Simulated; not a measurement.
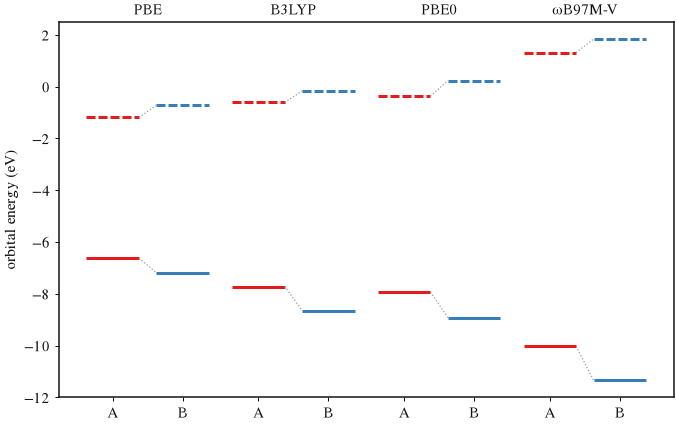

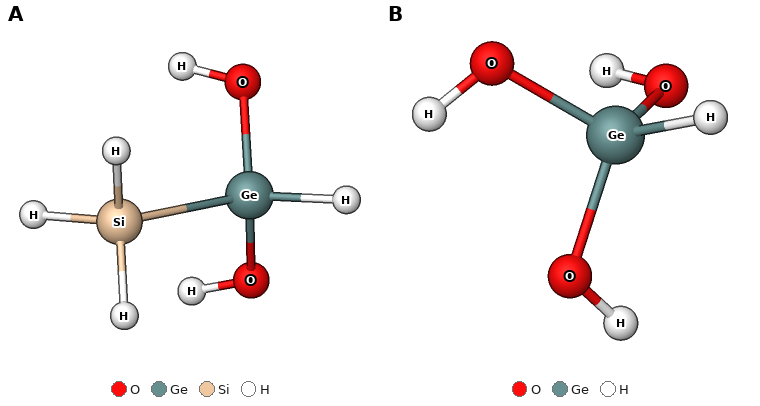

One change: A, GeSiH₆O₂ (SMILES [OH][GeH]([OH])[SiH3]), becomes B, GeH₄O₃ (SMILES [OH][GeH]([OH])[OH]). SiH₃ on Ge is replaced by OH. HOMO (solid) and LUMO (dashed) computed in def2-TZVPP at PBE0-D4/def2-TZVP geometries, both minima by their frequencies, gas phase. Empty levels above zero depend strongly on the basis.

> What does the change do to HOMO and LUMO?

PBE: the HOMO falls by 0.56 eV, the LUMO rises by 0.47 eV, and the separation goes from 5.44 to 6.47 eV. B3LYP: the HOMO falls by 0.93 eV, the LUMO rises by 0.44 eV, and the separation goes from 7.11 to 8.48 eV. PBE0: the HOMO falls by 0.99 eV, the LUMO rises by 0.60 eV, and the separation goes from 7.56 to 9.15 eV. ωB97M-V: the HOMO falls by 1.32 eV, the LUMO rises by 0.52 eV, and the separation goes from 11.35 to 13.19 eV.

> Do the functionals agree on the effect?

They agree on the direction for both levels; the HOMO shift lies between −1.32 and −0.56 eV and the LUMO shift between 0.44 and 0.60 eV, while the separations themselves differ by up to 6.7 eV between functionals.
